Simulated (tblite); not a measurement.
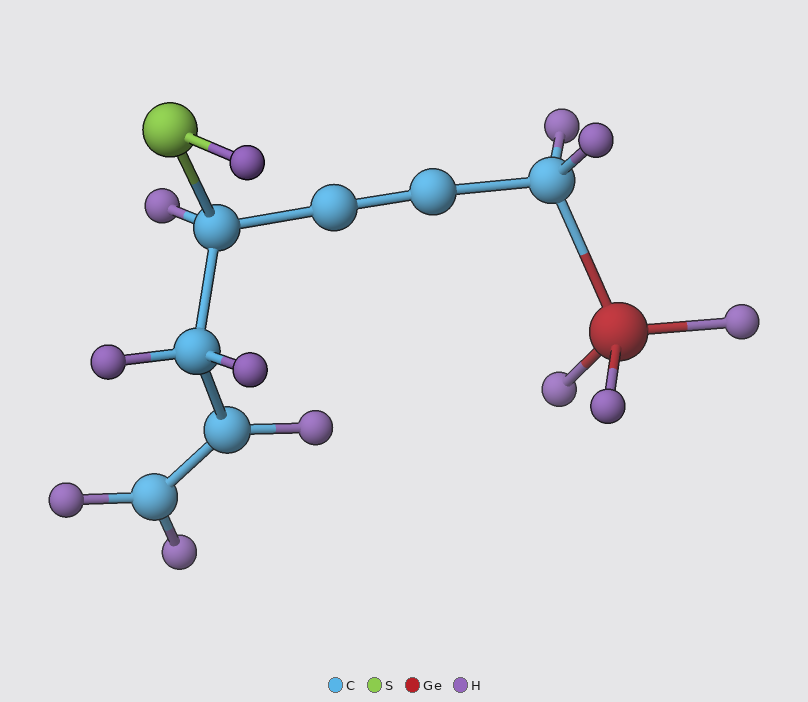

The geometry was computed by an optimisation with GFN2-xTB. A GFN2-xTB frequency run at this geometry shows a minimum.

Draw it as a skeletal formula.

SMILES: C=CC[C@@H](S)C#C[CH2][GeH3]

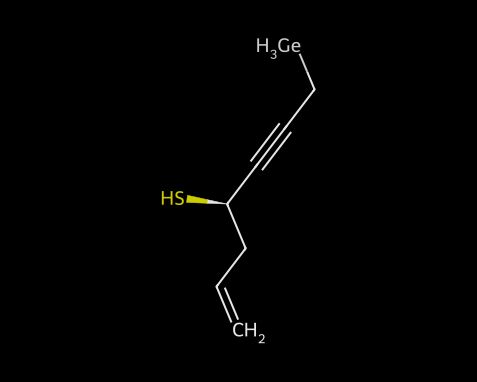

Run time: a run of the GFN2-xTB harmonic vibrations calculation behind this took 1.1 s of wall time on one thread of Arm Neoverse V1. Shared host.
